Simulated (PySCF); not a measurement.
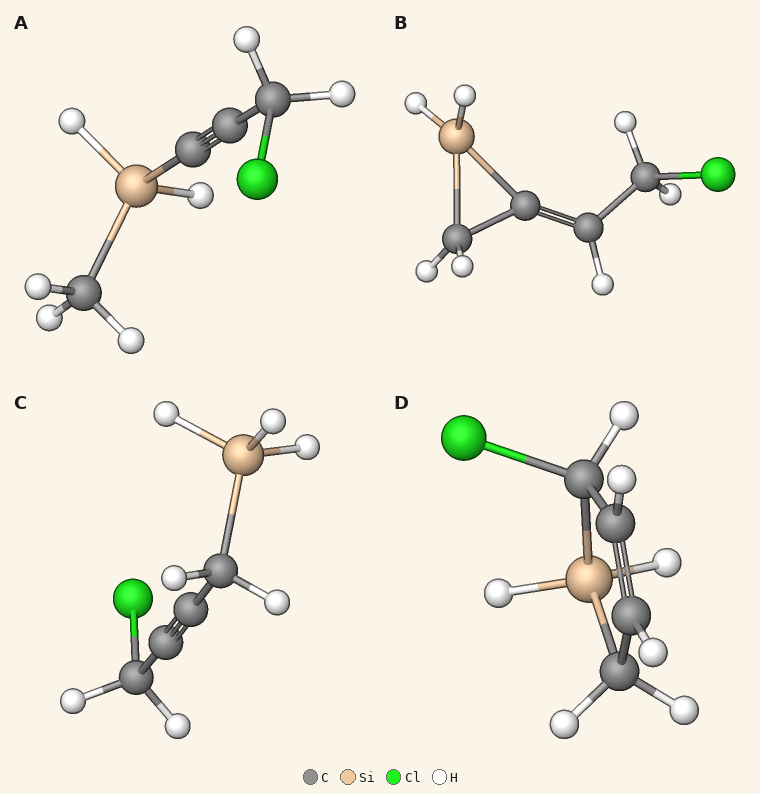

(Drawn from a calculation with PySCF.)

### Match each picture to its SMILES.
(1) C[SiH2]C#CCCl
(2) ClC/C=C1/C[SiH2]1
(3) Cl[C@H]1C=CC[SiH2]1
(4) [SiH3]CC#CCCl

A is (1), B is (2), C is (4), D is (3).

Time and hardware: 4 timed runs behind this (inputs of 13 atoms) took 82 to 91 s of wall time each, on one thread of Intel Xeon at 2.5 GHz. The hosts were shared with other jobs, which can slow a run.
